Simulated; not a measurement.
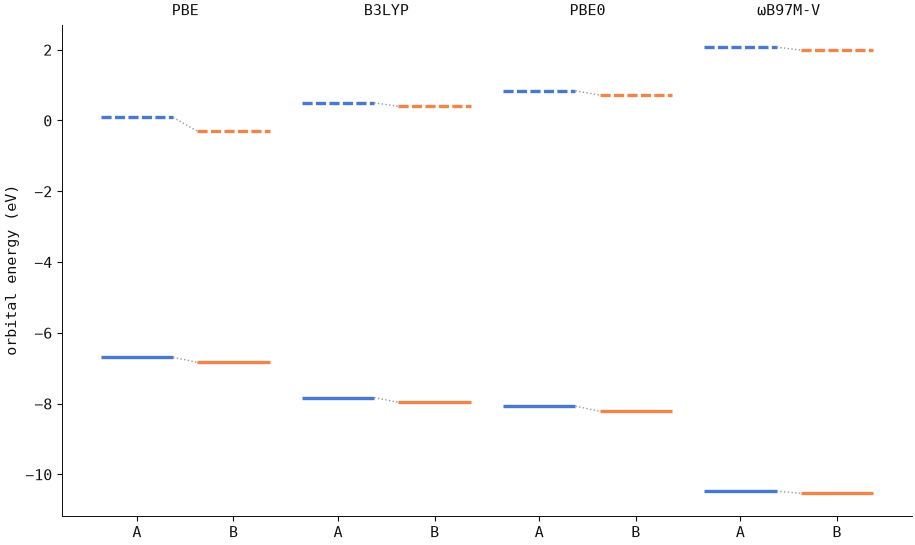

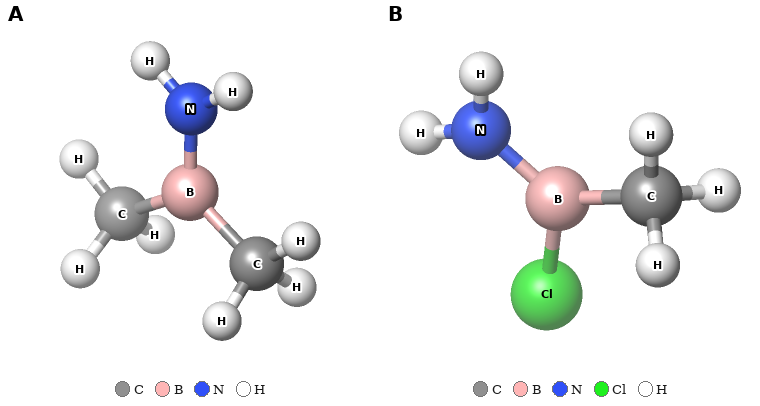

One change: A, C₂H₈BN (SMILES CB(C)N), becomes B, CH₅BClN (SMILES CB(N)Cl). CH₃ on B is replaced by Cl. HOMO (solid) and LUMO (dashed) computed in def2-TZVPP at PBE0-D4/def2-TZVP geometries, both minima by their frequencies, gas phase. Empty levels above zero depend strongly on the basis.

Q: What does the change do to HOMO and LUMO?

A: PBE: the HOMO falls by 0.14 eV, the LUMO falls by 0.39 eV, and the separation goes from 6.78 to 6.53 eV. B3LYP: the HOMO falls by 0.13 eV, the LUMO falls by 0.10 eV, and the separation goes from 8.33 to 8.36 eV. PBE0: the HOMO falls by 0.15 eV, the LUMO falls by 0.12 eV, and the separation goes from 8.91 to 8.94 eV. ωB97M-V: the HOMO falls by 0.06 eV, the LUMO falls by 0.08 eV, and the separation goes from 12.55 to 12.53 eV.

Q: Do the functionals agree on the effect?

A: They agree on the direction for both levels; the HOMO shift lies between −0.15 and −0.06 eV and the LUMO shift between −0.39 and −0.08 eV, while the separations themselves differ by up to 6.0 eV between functionals.
